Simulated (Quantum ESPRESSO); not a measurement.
# Band structure of puckered SnS, 1 layer

Puckered SnS, 1 layer; a = 4.206 Å and b = 4.047 Å in the plane. These bands were computed with PBE in Quantum ESPRESSO. Dots are the computed points. Zero is the top of the valence band.

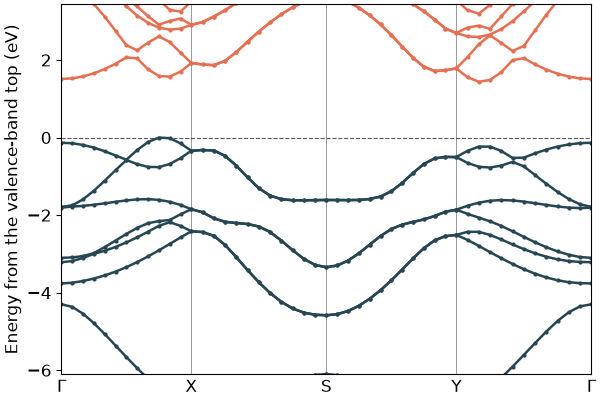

## Exercises

1. Where on the path is the highest filled state?
2. Where is the bottom of the conduction band?
3. Is the gap on this path direct, and how large is it?

## Answers

1. Between X and Γ (about 25 % of the way from X).
2. Between Y and Γ (about 17 % of the way from Y).
3. Indirect, 1.44 eV; the smallest vertical gap is 1.59 eV.

PBE as a rule gives too small a gap, so the measured one is probably larger. Spin–orbit coupling is left out.

Wall times in the study that this comes from, which may hold more runs than are used here (Quantum ESPRESSO's pw.x, PBE, SnS, 4 atoms, cutoff 40 Ry), all on 4 MPI ranks of Arm Neoverse V2, shared host:

| run | k-mesh | wall time |
| --- | --- | --- |
| SCF | 8×8×1 | 37 s |
| bands at fixed density | – | 51 s |

Each time is that of one step. Some steps read the files of earlier runs, which need not all be listed here.

[This study's Quantum ESPRESSO runs used version 7.5.]
